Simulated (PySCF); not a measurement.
```yaml
atoms:
  - { symbol: C, position_ang: [2.9904, 0.2122, -0.4111] }
  - { symbol: Si, position_ang: [1.4155, 0.2395, 0.6584] }
  - { symbol: Si, position_ang: [-0.2597, -1.0451, -0.3052] }
  - { symbol: Si, position_ang: [-2.4489, -0.5093, 0.1834] }
  - { symbol: N, position_ang: [-2.5157, 1.2159, 0.1016] }
  - { symbol: H, position_ang: [2.8121, 0.6700, -1.3804] }
  - { symbol: H, position_ang: [3.8129, 0.7456, 0.0573] }
  - { symbol: H, position_ang: [3.3190, -0.8080, -0.5893] }
  - { symbol: H, position_ang: [1.0351, 1.6510, 0.8265] }
  - { symbol: H, position_ang: [1.7948, -0.2371, 1.9980] }
  - { symbol: H, position_ang: [-0.0505, -2.4630, 0.0424] }
  - { symbol: H, position_ang: [-0.0654, -1.0543, -1.7708] }
  - { symbol: H, position_ang: [-3.4525, -1.1744, -0.6732] }
  - { symbol: H, position_ang: [-2.8696, -0.7930, 1.5599] }
  - { symbol: H, position_ang: [-3.3525, 1.6802, 0.4155] }
  - { symbol: H, position_ang: [-2.1727, 1.6788, -0.7244] }
```

Geometry: GFN2-xTB.

Method: CAM-B3LYP/def2-SVPD, SCF density, gas phase (PySCF 2.14.0).

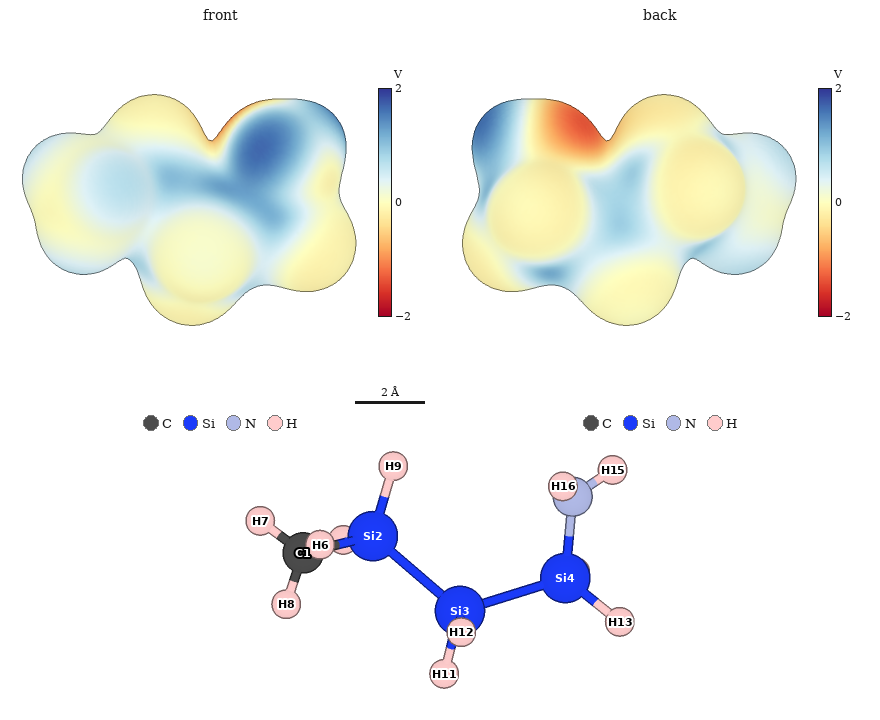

CH₁₁NSi₃ (SMILES C[SiH2][SiH2][SiH2]N). The molecular electrostatic potential painted on the density surface at 0.002 e/bohr³, seen from the front and from behind; red is negative and blue positive. The bare structure is drawn below in the same view.

### Describe the electrostatic potential map.

The most negative region (about −1.3 V) lies over N5, the most positive (about +1.6 V) over H15 and H16. N5 is a likely acceptor of a hydrogen bond.

The TDDFT CAM-B3LYP/def2-SVPD run behind this (16 atoms in its input) took 41 s of wall time on one thread of Arm Neoverse V2, with a peak memory of 0.92 GiB. The host was shared with other jobs.
